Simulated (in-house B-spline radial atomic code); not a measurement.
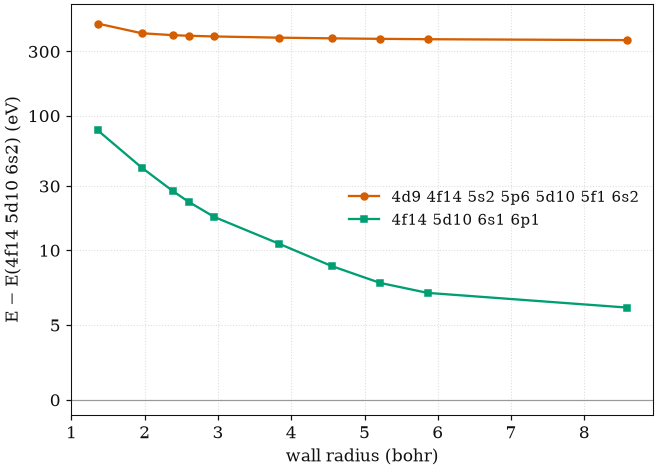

A free Hg atom in the configuration [Xe] 4f14 5d10 6s2. It is put inside a hard spherical wall of varying radius. Theory: scalar-relativistic (spin-free one-electron X2C) PBE, spherical fractional occupations, Fermi nucleus, hard spherical wall, basis-set limit (computed with an in-house B-spline radial code). The runs are spin-unpolarised. The plot shows the energy of other fillings against the starting one at the same radius, on a scale that is linear within ±10 eV and logarithmic beyond.

Q: Does confinement change the order of these fillings?

A: Against 4f14 5d10 6s2: 4d9 4f14 5s2 5p6 5d10 5f1 6s2 lies 364.1 eV above it at 8.58 bohr and never crosses it, ending at 482.8 eV at 1.36 bohr; 4f14 5d10 6s1 6p1 lies 6.17 eV above it at 8.58 bohr and never crosses it, ending at 77.6 eV at 1.36 bohr. At the tightest wall the lowest of the fillings run is 4f14 5d10 6s2; others weren't tried.

Timing: 30 timed runs behind this took 0.09 to 0.14 s of wall time each (median 0.1 s), on one thread (processor not recorded).
